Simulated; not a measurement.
Consider Y(0001).

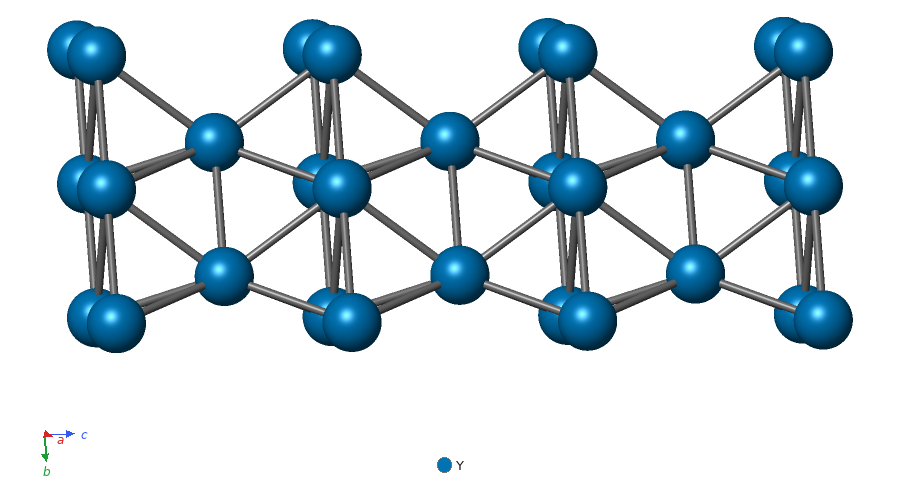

The structure (yttrium blue). 1×2×1 cells are drawn. Some periodic images of atoms are drawn too.

The cell holds 7 atoms: 7 Y. Cell: a = 3.650 Å, b = 3.650 Å, c = 35.202 Å, α = 90.0°, β = 90.0°, γ = 60.0°. Vacuum lies along c.

```xyz
7
Lattice="3.6500 0.0000 0.0000 1.8250 3.1610 0.0000 0.0000 0.0000 35.2024" Properties=species:S:1:pos:R:3
Y     0.0000    0.0000    9.0000
Y     3.6500    2.1073   11.8671
Y     0.0000    0.0000   14.7341
Y     3.6500    2.1073   17.6012
Y     0.0000    0.0000   20.4683
Y     3.6500    2.1073   23.3354
Y     0.0000    0.0000   26.2024
```

Level of theory: plane-wave DFT, PBE, built-in PAW. Settings: metal Y, face 0001, setting PBE, built-in PAW (420 eV).

Running mean over 2.867 Å of the planar mean; the ramp of the sawtooth is left out.

**Question.** Predict the electron's electrostatic potential energy less the Fermi level against z.

In the vacuum the potential turns flat, and its height over the Fermi level, 3.37 eV, is the work function of the face beside that plateau.

The electron's electrostatic potential energy less the Fermi level by z:

| z (Å) | electron's electrostatic potential energy less the Fermi level (eV) |
| --- | --- |
| 5.0 | 3.32 |
| 7.5 | -1.41 |
| 10.0 | -5.58 |
| 12.5 | -5.50 |
| 15.0 | -5.54 |
| 17.5 | -5.53 |
| 20.0 | -5.54 |
| 22.5 | -5.51 |
| 25.0 | -5.53 |
| 27.5 | -2.56 |
| 30.0 | 3.30 |

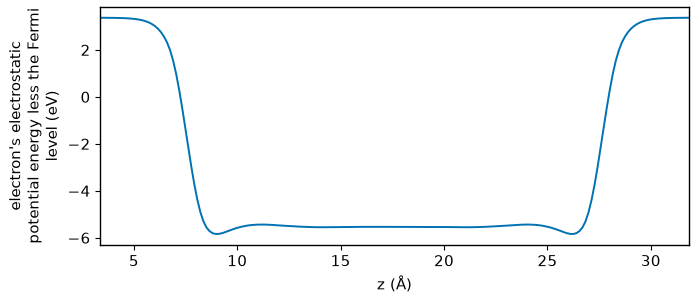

Electron's electrostatic potential energy less the Fermi level against z.

Measured cost of this study's runs, whether or not they are used above (Y, 7 atoms, k-mesh 13×13×1):

| run | level | cutoff | hardware | wall time |
| --- | --- | --- | --- | --- |
| SCF | PBE | 420 eV | 2 threads of Arm Neoverse N1, shared host | 87 s |
| SCF | LDA | 420 eV | 2 threads of Arm Neoverse N1, shared host | 78 s |
| SCF | PBEsol | 420 eV | 2 threads of Arm Neoverse N1, overloaded host | 2.3 min |
| SCF | RPBE | 420 eV | 2 threads of Arm Neoverse N1, shared host | 99 s |
| SCF | r2SCAN | 500 eV | 2 threads of Arm Neoverse N1, shared host | 2.3 min |
| SCF | PBE | 900 eV | 2 threads of Arm Neoverse N1, shared host | 4.9 min |
| SCF | PBE | 979.6 eV | 2 threads of Arm Neoverse N1, shared host | 7.3 min |
| SCF | LDA | 979.6 eV | 2 threads of Arm Neoverse N1, shared host | 5.4 min |
| relaxation of atoms | PBE | 420 eV | 2 threads of Arm Neoverse N1, shared host | 2.3 min |
| SCF | PBE, spin-orbit | 420 eV | 2 threads of Arm Neoverse N1, shared host | 9.9 min |

[Logs are printed without paths, hosts, clocks, repeated set-up lines and the standing remarks that a program may print on its own settings, such as how far it seeks lower states.]

[Hosts, paths, dates, database ids (printed as entryN), source tags and the programs' standing remarks are cut or masked in the printed files.]

[Maps of the electrostatic potential energy from the program leave out the sawtooth potential of an applied field or a dipole correction, so their vacuum need not be flat; planar profiles and work functions include it.]
